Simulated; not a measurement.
# One crystal, many levels of theory: Al2Se3 (alpha (ferroelectric) quintuple layer)

Wanted: a ladder of band gaps for Al2Se3 (alpha (ferroelectric) quintuple layer), from density functionals to G0W0.

Method: density functionals, hybrids and G0W0, plane waves, PAW.

### 1. The structure

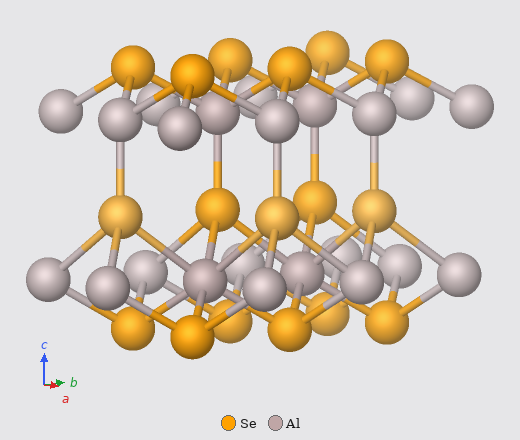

The starting structure, seen from the side, with the c axis up (selenium orange, aluminium light grey). 1×2×1 cells are drawn. Some periodic images of atoms are drawn too.

The cell holds 5 atoms: 3 Se and 2 Al. Its edges and angles: a = 3.790 Å, b = 3.790 Å, c = 35.700 Å, α = 90.0°, β = 90.0°, γ = 120.0°. Vacuum lies along c.

The structure was relaxed with PBE. The runs that relaxed it are not among those shown. The Coulomb interaction is cut off across the vacuum.

The logs state that the PAW files were generated under PBE.

### 2. PBE on the 6×6×1 mesh

Levels along a band path and on the mesh show where this functional puts the band edges.

This step: DFT, PBE, plane waves, PAW; PAW set soft_1.

Contents of input.yaml:

```yaml
crystal:
  lattice:
    - [3.7897032775, 0.0, 0.0]
    - [-1.8948516388, 3.2819793111, 0.0]
    - [0.0, 0.0, 35.7]
  atoms:
    - { symbol: Se, position: [0.0, 0.0, 0.587686756] }
    - { symbol: Al, position: [0.3333333333, 0.6666666667, 0.5559933346] }
    - { symbol: Se, position: [0.3333333333, 0.6666666667, 0.490792555] }
    - { symbol: Al, position: [0.6666666667, 0.3333333333, 0.4464901811] }
    - { symbol: Se, position: [0.0, 0.0, 0.412313244] }
  periodic: [true, true, false]
kpoints:
  mp_grid: { grid: [6, 6, 1] }
  band_path:
    path:
      - [0, 0, 0]
      - [0.5, 0, 0]
      - [0.3333333333333, 0.3333333333333, 0]
      - [0, 0, 0]
    npoints: 10
hamiltonian:
  xc: pbe
  pseudopotentials: { kind: paw, paw: { folder: soft_1 } }
scf:
  occupations: { method: fermi_dirac, width: 0.02 }
  n_extra_bands: 5
output:
  eigenvalues: true
  forces: true
  stress: true
  write_density: true
  write_potential: true
  elf: true
  volumetric_format: npy
```

On the command line:

```sh
dft run input.yaml --threads 4 --pin off --max-ram 17510MiB --backend cpu --events-out ev --progress --plain --runs-dir out
```

Numbers of over 12 decimals in the logs are rounded to 6 here.

Output:

```text
scf.n_extra_bands = 5 over 27 filled bands (N_el = 54.0): the run solves 32 bands
Engine: dft, aarch64-unknown-linux-gnu
Pseudopotentials: kind: paw
Pseudopotential: Se, paw, valence charge 16, recommended cutoff 420 eV (normal), soft_1/Se.paw
Pseudopotential: Al, paw, valence charge 3, recommended cutoff 420 eV (normal), soft_1/Al.paw
Functional definition: PBE
  parameter kappa = 0.804
  parameter beta = 0.066725
  exchange = pbe_x(kappa = kappa, mu = beta*pi^2/3)
  correlation = pbe_c(beta = beta)
Crystal: 5 atoms, lattice volume = 444.027 Å³
Basis set: ecut = 420 eV, 8687 PW (Γ), exchange–correlation on 54×54×480 points (8 copies of the dense FFT grid, shifted against one another)
Bands: 32, of which v1, the nominal top of the filled ones, is band 27 counted from 1 (26 counted from 0)
Symmetry: 6 space group operations
Space group: P3m1 (ITA 156), of the structure as read, at distance tolerance 7.6e-5 Å
k-points: 7 of 36 (time reversal used)
Non-local potential: Se, projectors of the file, l = 0: 2, l = 1: 2, l = 2: 3, l = 3: 1
Non-local potential: Al, projectors of the file, l = 0: 2, l = 1: 2, l = 2: 1
PAW form: soft (Blöchl's): semilocal exchange-correlation on the pseudo side does not see the compensation charge
PAW one-centre angular grid: Se, 590 points (default); XC on 64 Gauss nodes
PAW one-centre angular grid: Al, 110 points (default); XC on 64 Gauss nodes
Initial density: superposition of atomic densities (neutral atoms: chi_scale 0, normalization atom)
Initial wavefunctions: pseudopotential atomic-orbital guess
Functional: x = pbe(κ = 0.804, μ = 0.219515), c = pbe(β = 0.066725)
SCF iter   1: F=—  HF=-17486.974480 eV  |F-HF|=—  |Δ(HF+E_count)|=         —  Δρ=1.73e-2  dr2=2.73e0  ethr=3.10e-3  ⟨swp⟩=13.0  Hψ=1346  notcnv=0
preconditioner: auto → Resta (q_TF=auto, 1.920 Å⁻¹)  ε∞=1.8  [insulator: Δε(μ)=2.515 eV  Ē_g=9.619 eV  σ=0.020 eV  W_gap=1.00  n_scr=26 (ndim 8)  ℏωp=8.6 eV  f_vac=0.715  D(μ)=0.00/eV (n_scr^D=0)  ε∞_Penn≈1.8  vacuum switching on, ρ_ref=6.7e-3 e/Å³]
SCF iter   2: F=—  HF=-17486.673548 eV  |F-HF|=—  |Δ(HF+E_count)|=   3.01e-1  Δρ=9.43e-3  dr2=3.15e0  ethr=3.10e-3  ⟨swp⟩=5.0  Hψ=450  notcnv=0  defer=7
SCF iter   3: F=—  HF=-17486.557291 eV  |F-HF|=—  |Δ(HF+E_count)|=   1.16e-1  Δρ=7.10e-3  dr2=1.46e0  ethr=3.10e-3  ⟨swp⟩=4.3  Hψ=413  notcnv=0  defer=4
SCF iter   4: F=—  HF=-17486.420357 eV  |F-HF|=—  |Δ(HF+E_count)|=   1.37e-1  Δρ=3.84e-3  dr2=3.47e-1  ethr=2.71e-3  ⟨swp⟩=2.4  Hψ=317  notcnv=0  defer=7
SCF iter   5: F=—  HF=-17486.376527 eV  |F-HF|=—  |Δ(HF+E_count)|=   4.38e-2  Δρ=9.01e-4  dr2=1.07e-2  ethr=6.43e-4  ⟨swp⟩=3.9  Hψ=390  notcnv=0  defer=7
SCF iter   6: F=—  HF=-17486.375330 eV  |F-HF|=—  |Δ(HF+E_count)|=   1.20e-3  Δρ=1.99e-4  dr2=3.65e-4  ethr=1.98e-5  ⟨swp⟩=4.1  Hψ=414  notcnv=0  defer=7
SCF iter   7: F=—  HF=-17486.375367 eV  |F-HF|=—  |Δ(HF+E_count)|=   3.78e-5  Δρ=9.22e-5  dr2=3.86e-5  ethr=6.75e-7  ⟨swp⟩=3.0  Hψ=354  notcnv=0  defer=7
SCF iter   8: F=—  HF=-17486.375430 eV  |F-HF|=—  |Δ(HF+E_count)|=   6.21e-5  Δρ=2.80e-5  dr2=8.43e-6  ethr=7.15e-8  ⟨swp⟩=3.6  Hψ=399  notcnv=0  defer=7
SCF iter   9: F=—  HF=-17486.375432 eV  |F-HF|=—  |Δ(HF+E_count)|=   2.49e-6  Δρ=9.07e-6  dr2=1.82e-6  ethr=1.56e-8  ⟨swp⟩=2.4  Hψ=298  notcnv=0  defer=7
SCF iter  10: F=-17486.375432 eV  HF=-17486.375432 eV  |F-HF|=1.30e-8  |Δ(HF+E_count)|=   2.12e-7  Δρ=2.63e-6  dr2=5.74e-8  ethr=1.85e-10  ⟨swp⟩=23.1  Hψ=2389  notcnv=0
SCF 1 converged in 10 iterations: F = -17486.375432 eV  dr2 = 5.74e-8
[...]
NSCF: frozen V_eff on 31 k-points
WARN: The input density's exchange-correlation potential varies sharply where the density is thin. Do not read a vacuum level from v_tot or v_xc, or from such a field of the output density. On a cell that repeats whose density bears no net charge and no dipole along the vacuum's axis use v_es (v_loc + v_h of the components); under efield.dipole_correction with no amplitude use v_es + v_field, which holds any external [...]
SCF converged after 10 iterations
Free energy (F): -17486.375432 eV
Harris-Foulkes:  -17486.375432 eV  (|F-HF|=1.30e-8)
Internal energy: -17486.375432 eV  (E = F + TS)
E sigma→0 (E₀):  -17486.375432 eV
Fermi energy:    -4.769665 eV
--- Per-component energies (eV) ---
  E_band       = -1836.326130
  E_kinetic    = 378.812526
  E_local      = -135910.956127  (includes V_loc(G=0)·N_el)
  E_nonlocal   = -1044.905696
  E_hartree    = 67820.941101
  E_xc         = -331.379827
  E_vxc        = -330.389929  (∫ρ·V_xc dr)
  E_paw        = -7328.416485  (= ΣΔE_a)
  E_vpaw       = -570.780180  (= ΣTr[D̂ρ^β])
  E_aug_tail   = -0.001101  (compensation charges beyond the density's cutoff)
  E_ewald      = 58929.530177
  E_smearing   = -0.000000  (= −TS)
  E_closure    = 0.000000  (closes the sum)
  Σ components = -17486.375432   (vs F -17486.375432, Δ=0.00e0)
--- Forces (eV/Å), atoms counted from 1 ---
  atom   1  Se     0.00000000     0.00000000    -0.00173321
  atom   2  Al    -0.00000000     0.00000000     0.00425402
  atom   3  Se    -0.00000000     0.00000000    -0.00036882
  atom   4  Al     0.00000000     0.00000000     0.00053826
  atom   5  Se     0.00000000    -0.00000000    -0.00270355
  max |Σ_I F_I| component: 1.33e-5 eV/Å
--- 2D stress c σ (N/m, compression-positive) ---
       -0.006292      -0.000000      -0.000000
        0.000000      -0.006292       0.000000
        0.000000       0.000000       0.000000
  P = ½ c Tr σ = -0.0063 N/m
--- Band table (eV; the first three rows and the last of 7) ---
  k-point 0: bands = [... 23 lower, -6.0448, -6.0448, -5.6887, -5.6887, -3.8823, -2.5872 (-2.5871°), -1.6458 (-1.6459°), -1.2850, ... 1 higher]
  k-point 1: bands = [... 23 lower, -6.7949, -6.6183, -6.3266, -5.6276, -2.9629, -2.1682 (-2.1682°), -1.6866 (-1.6866°), -0.8597, ... 1 higher]
  k-point 2: bands = [... 23 lower, -7.6650, -7.2767, -6.3984, -5.8708, -3.5986, -2.9513, -2.2713, -0.8844, ... 1 higher]
  k-point 6: bands = [... 23 lower, -8.2791, -8.1307, -7.5078, -5.9437, -3.3623, -2.3642, -0.8650, -0.7360, ... 1 higher]
  ° read free of the cell's end (the report's vacuum.weakly_bound_levels)
```

It took 8.6 s on 4 threads of Arm Neoverse V1, shared host; peak memory 0.8 GiB; 33 s of CPU time.

The column dr2 measures how far the density is from self-consistency, as an energy; F and HF (Harris–Foulkes) agree once it is small.

This step gave:

- filled bands: 27
- gap: 1.690 eV
- valence top at: k = (0.100, 0.000, 0.000)
- conduction bottom at: M
- least direct gap: 1.806 eV
- cell height: 35.7 Å
- thickness between outer atoms: 6.261 Å
- ionisation potential (top face): 4.751 eV
- electron affinity (top face): 3.061 eV

Over mesh and path the gap is 1.690 eV, from k = (0.100, 0.000, 0.000) to k = (0.500, 0.000, 0.000). The least direct gap found is 1.806 eV, at k = Γ. On the 6×6×1 mesh alone the same run gives 1.702 eV, so that mesh misses an edge of PBE: 1.702 − 1.690 = +0.012 eV. The program's warnings for this run: xc potential rough in thin density.

### 3. PBE+SOC on the 9×9×1 mesh

This run has two-component orbitals with spin-orbit coupling.

This step: DFT, PBE with spin-orbit coupling, plane waves, PAW; PAW set soft_1.

input.yaml, as its differences from that of step 2:

```diff
@@ -13,3 +13,3 @@
 kpoints:
-  mp_grid: { grid: [6, 6, 1] }
+  mp_grid: { grid: [9, 9, 1] }
   band_path:
@@ -23,6 +23,9 @@
   xc: pbe
-  pseudopotentials: { kind: paw, paw: { folder: soft_1 } }
+  pseudopotentials: { kind: paw_fr, paw: { folder: soft_1 } }
 scf:
-  occupations: { method: fermi_dirac, width: 0.02 }
-  n_extra_bands: 5
+  occupations: { method: fixed }
+  n_extra_bands: 10
+magnetization:
+  noncollinear: true
+  spin_orbit: true
 output:
@@ -31,5 +34 @@
   stress: true
-  write_density: true
-  write_potential: true
-  elf: true
-  volumetric_format: npy
```

Output:

```text
[...]
non-collinear run that drives no moment, with spin-orbit: no starting moment large enough to seed its density (crystal.atoms[].spin), no starting occupations that ask for one, no magnetisation constraint and no magnetic field, so the semilocal B_xc is pinned to zero
Crystal: 5 atoms, lattice volume = 444.027 Å³
Basis set: ecut = 420 eV, 8687 PW (Γ), exchange–correlation on 54×54×480 points (8 copies of the dense FFT grid, shifted against one another)
Bands: 64, of which v1, the nominal top of the filled ones, is band 54 counted from 1 (53 counted from 0)
Symmetry: 6 space group operations + 6 with time reversal
[...]
k-points: 12 of 81 (time reversal used)
Projection manifold: j_resolved (fully-relativistic pseudo-atomic orbitals)
[...]
atom   3  Se     0.00000000     0.00000000    -0.00037789
  atom   4  Al     0.00000000     0.00000000     0.00325098
  atom   5  Se    -0.00000000     0.00000000    -0.01160206
  max |Σ_I F_I| component: 2.34e-5 eV/Å
--- 2D stress c σ (N/m, compression-positive) ---
       -0.039842       0.000000       0.000000
       -0.000000      -0.039842      -0.000000
        0.000000       0.000000       0.000000
  P = ½ c Tr σ = -0.0398 N/m
--- Band table (eV; the first three rows and the last of 12) ---
  k-point 0: bands = [... 50 lower, -5.7998, -5.7998, -5.5657, -5.5657, -3.8806, -3.8806, -2.5875 (-2.5875°), -2.5875 (-2.5875°), ... 6 higher]
  k-point 1: bands = [... 50 lower, -6.1448, -6.0660, -5.6026, -5.5916, -3.2601, -3.2257, -2.0989 (-2.0989°), -2.0640 (-2.0640°), ... 6 higher]
  k-point 2: bands = [... 50 lower, -6.4203, -6.3293, -5.6855, -5.6777, -3.0748, -3.0743, -2.3656, -2.3506, ... 6 higher]
  k-point 11: bands = [... 50 lower, -7.5741, -7.4436, -5.9763, -5.9177, -3.3880, -3.3397, -2.4001, -2.3343, ... 6 higher]
  ° read free of the cell's end (the report's vacuum.weakly_bound_levels)
[key lines of the parts left out:]
SCF converged after 10 iterations
Magnetization: |M| = 0.0000 μB,  M = (+0.0000, +0.0000, +0.0000) μB
Free energy (F): -17486.877772 eV
Fermi energy:    -5.565705 eV
```

It took 87 s on 4 threads; peak memory 2.4 GiB; 5.6 min of CPU time.

This step gave:

```yaml
filled_bands: 54
gap: 1.639 eV
valence_top_at: Γ
conduction_bottom_at: M
least_direct_gap: 1.685 eV
cell_height: 35.7 Å
thickness_between_outer_atoms: 6.261 Å
ionisation_potential_top_face: 4.703 eV
electron_affinity_top_face: 3.064 eV
```

Over mesh and path the gap is 1.639 eV, from k = Γ to k = (0.500, 0.000, 0.000). The least direct gap found is 1.685 eV, at k = Γ. On the 9×9×1 mesh alone the same run gives 1.668 eV, so that mesh misses an edge of PBE+SOC: 1.668 − 1.639 = +0.029 eV. PBE+SOC against PBE: 1.639 − 1.690 = −0.051 eV. The runs also differ in mesh (6×6×1 and 9×9×1), and the valence top lies at another k point, so how much of this comes from spin-orbit coupling alone is not known.

### 4. HSE06 on the 6×6×1 mesh

HSE06 mixes in a quarter of exact exchange at short range.

This step: DFT, HSE06, plane waves, PAW; PAW set soft_1.

Contents of input.yaml:

```yaml
crystal:
  lattice:
    - [3.7897032775, 0.0, 0.0]
    - [-1.8948516388, 3.2819793111, 0.0]
    - [0.0, 0.0, 35.7]
  atoms:
    - { symbol: Se, position: [0.0, 0.0, 0.587686756] }
    - { symbol: Al, position: [0.3333333333, 0.6666666667, 0.5559933346] }
    - { symbol: Se, position: [0.3333333333, 0.6666666667, 0.490792555] }
    - { symbol: Al, position: [0.6666666667, 0.3333333333, 0.4464901811] }
    - { symbol: Se, position: [0.0, 0.0, 0.412313244] }
  periodic: [true, true, false]
kpoints:
  mp_grid: { grid: [6, 6, 1] }
  band_path:
    path:
      - [0.0, 0.0, 0.0]
      - [0.5, 0.0, 0.0]
      - [0.3333333333, 0.3333333333, 0.0]
      - [0.1, 0.0, 0.0]
    npoints: 1
hamiltonian:
  xc: hse06
  pseudopotentials: { kind: paw, paw: { folder: soft_1 } }
scf:
  occupations: { method: fixed }
  n_extra_bands: 5
  convergence: { dr2_threshold: 1.0e-10 }
output:
  eigenvalues: true
  write_density: true
  write_potential: true
  elf: true
  volumetric_format: npy
```

Output:

```text
[...]
davidson cushion auto → on  (no smearing: the cushion is to keep the highest requested band from converging to the state above it; pin scf.eigensolver.cushion to override)
Crystal: 5 atoms, lattice volume = 444.027 Å³
Basis set: ecut = 420 eV, 8687 PW (Γ)
Bands: 32, of which v1, the nominal top of the filled ones, is band 27 counted from 1 (26 counted from 0)
Symmetry: 6 space group operations
[...]
k-points: 7 of 36 (time reversal used)
[...]
k-point 0: bands = [... 23 lower, -6.6832, -6.6832, -6.2451, -6.2451, -3.6351, -2.2454, -1.3664, -1.1458, ... 1 higher]
  k-point 1: bands = [... 23 lower, -7.4215, -7.2896, -6.9571, -6.1953, -2.7033, -1.8599, -1.3928, -0.7707, ... 1 higher]
  k-point 2: bands = [... 23 lower, -8.4240, -8.0092, -7.0227, -6.4622, -3.4220, -2.6979, -2.0013, -0.6071, ... 1 higher]
  k-point 6: bands = [... 23 lower, -9.1025, -8.9771, -8.1954, -6.5501, -3.1923, -2.0628, -0.4718, -0.4172, ... 1 higher]
  the weakly bound empty levels are not read free of the cell's end (exact_exchange)
[key lines of the parts left out:]
Free energy (F): -17491.975813 eV
Fermi energy:    -6.195337 eV
```

Elapsed: 2.6 min, on 4 threads; peak memory 6.5 GiB.

Numbers from this step:

```yaml
gap: 2.399 eV
valence_top_at: k = (0.100, 0.000, 0.000)
conduction_bottom_at: M
least_direct_gap: 2.610 eV
ionisation_potential_top_face: 5.199 eV
electron_affinity_top_face: 2.800 eV
exact_exchange_fraction: 0.25
```

Over mesh and listed points the gap is 2.399 eV, from k = (0.100, 0.000, 0.000) to k = (0.500, 0.000, 0.000). The least direct gap found is 2.610 eV, at k = Γ. On the 6×6×1 mesh alone the same run gives 2.417 eV, so that mesh misses an edge of HSE06: 2.417 − 2.399 = +0.018 eV. HSE06 against PBE: 2.399 − 1.690 = +0.709 eV, with the same mesh, files and cutoff, and both edges at the same k points. The program's warnings for this run: metallic iterate; xc potential rough in thin density.

### 5. PBE0 on the 6×6×1 mesh

PBE0 mixes in a quarter of exact exchange at all distances.

This step: DFT, PBE0, plane waves, PAW; PAW set soft_1.

input.yaml, as its differences from that of step 4:

```diff
@@ -22,3 +22,3 @@
 hamiltonian:
-  xc: hse06
+  xc: pbe0
   pseudopotentials: { kind: paw, paw: { folder: soft_1 } }
@@ -27,8 +27,3 @@
   n_extra_bands: 5
-  convergence: { dr2_threshold: 1.0e-10 }
 output:
   eigenvalues: true
-  write_density: true
-  write_potential: true
-  elf: true
-  volumetric_format: npy
```

Output:

```text
[...]
Crystal: 5 atoms, lattice volume = 444.027 Å³
Basis set: ecut = 420 eV, 8687 PW (Γ)
Bands: 32, of which v1, the nominal top of the filled ones, is band 27 counted from 1 (26 counted from 0)
Symmetry: 6 space group operations
[...]
k-points: 7 of 36 (time reversal used)
[...]
k-point 0: bands = [... 23 lower, -7.0388, -7.0388, -6.5925, -6.5925, -3.3219, -1.9211, -1.1222, -0.8609, ... 1 higher]
  k-point 1: bands = [... 23 lower, -7.7878, -7.6538, -7.3243, -6.5427, -2.3700, -1.5147, -1.0579, -0.5669, ... 1 higher]
  k-point 2: bands = [... 23 lower, -8.8039, -8.3811, -7.3916, -6.8168, -3.0890, -2.3510, -1.6522, -0.2715, ... 1 higher]
  k-point 6: bands = [... 23 lower, -9.4984, -9.3705, -8.5710, -6.9128, -2.8506, -1.7069, -0.0920, -0.0591, ... 1 higher]
  the weakly bound empty levels are not read free of the cell's end (exact_exchange)
[key lines of the parts left out:]
Free energy (F): -17492.113628 eV
Fermi energy:    -6.542654 eV
```

The job ended after 2.4 min (4 threads; peak memory 6.5 GiB; 9 min of CPU time).

This step gave:

| Item | Value |
| --- | --- |
| gap | 3.075 eV |
| valence top at | k = (0.100, 0.000, 0.000) |
| conduction bottom at | M |
| least direct gap | 3.271 eV |
| ionisation potential (top face) | 5.532 eV |
| electron affinity (top face) | 2.457 eV |
| exact-exchange fraction | 0.25 |

Over mesh and listed points the gap is 3.075 eV, from k = (0.100, 0.000, 0.000) to k = (0.500, 0.000, 0.000). The least direct gap found is 3.271 eV, at k = Γ. On the 6×6×1 mesh alone the same run gives 3.095 eV, so that mesh misses an edge of PBE0: 3.095 − 3.075 = +0.020 eV. PBE0 against HSE06: 3.075 − 2.399 = +0.676 eV, with the same mesh, files and cutoff, and both edges at the same k points. The program's warnings for this run: metallic iterate.

### 6. G0W0@PBE, 6×6×1 mesh, 528 empty bands, screening to 65 eV, PAW set soft_1 files

G0W0 replaces the xc potential by a self-energy built once from the orbitals of the start. Levels are corrected in the window of bands that the input names, at points of the mesh.

This step: G0W0 on PBE, plane waves, PAW; PAW set soft_1.

input.yaml, as its differences from that of step 5:

```diff
@@ -14,11 +14,4 @@
   mp_grid: { grid: [6, 6, 1] }
-  band_path:
-    path:
-      - [0.0, 0.0, 0.0]
-      - [0.5, 0.0, 0.0]
-      - [0.3333333333, 0.3333333333, 0.0]
-      - [0.1, 0.0, 0.0]
-    npoints: 1
 hamiltonian:
-  xc: pbe0
+  xc: pbe
   pseudopotentials: { kind: paw, paw: { folder: soft_1 } }
@@ -26,4 +19,8 @@
   occupations: { method: fixed }
-  n_extra_bands: 5
-output:
-  eigenvalues: true
+  convergence: { dr2_threshold: 1.0e-10 }
+gw:
+  n_empty_bands: 528
+  ecut_chi: 65.0
+  qp_bands: [v2, c2]
+  qp_kpoints: band_edges
+  screening: { model: contour_deformation }
```

Output:

```text
[...]
Crystal: 5 atoms, lattice volume = 444.027 Å³
Basis set: ecut = 420 eV, 8687 PW (Γ)
Bands: 33, of which v1, the nominal top of the filled ones, is band 27 counted from 1 (26 counted from 0)
Symmetry: 6 space group operations
[...]
k-points: 7 of 36 (time reversal used)
[...]
1    29     -2.1682    -7.7001    -3.5891   -11.9718  0.7733    -1.4755    -1.4857  root
[...]
6    26     -7.5078   -16.7191     2.1404   -13.8469  0.7339    -8.2567    -8.2395  root
     6    27     -5.9436   -16.8305     1.9481   -14.1531  0.7471    -6.6864    -6.6728  root
     6    28     -3.3623    -6.5218    -3.3734   -10.4175  0.7806    -2.8353    -2.8400  root
     6    29     -2.3643    -8.1669    -3.5898   -12.5262  0.7720    -1.5817    -1.5949  root
[key lines of the parts left out:]
SCF converged after 13 iterations
Free energy (F): -17486.375425 eV
Fermi energy:    -5.627555 eV
```

Wall time 9.8 min (4 threads); peak memory 6.3 GiB; 38 min of CPU time.

This step gave:

| Quantity | Value |
| --- | --- |
| bands summed | 555 |
| plane waves in the screening matrix | 557 |
| G0W0 gap over the corrected points | 2.928 eV |
| k of the valence top | 0, 0.1667, 0 |
| k of the conduction bottom | 0, -0.5, 0 |
| starting gap on the mesh | 1.702 eV |
| Z at the valence top | 0.7607 |
| Z at the conduction bottom | 0.7844 |
| least direct G0W0 gap over the corrected points | 3.226 eV |

Over 6 of 7 irreducible mesh points the G0W0 gap is 2.928 eV, from k = (0.000, 0.167, 0.000) to k = (0.000, -0.500, 0.000). The PBE gap of this run on the mesh is 1.702 eV. The two states that bound the G0W0 gap lie that far apart at the start, so the correction of the gap is 2.928 − 1.702 = +1.226 eV.

[end of part 1 of 2]

[Paths, hosts, dates, memory and timing lines, banners, echoed tables and standing remarks are left out of the program output.]

[Logs are printed without paths, hosts, clocks, repeated set-up lines and the standing remarks that a program may print on its own settings, such as how far it seeks lower states.]

[Runs of the session that timed out or met a known fault of the program may be left out.]

[Cells called generated may have been cut or substituted from an entry of the Crystallography Open Database or the Materials Project.]

[Hosts, paths, dates, database ids (printed as entryN), source tags and the programs' standing remarks are cut or masked in the printed files.]
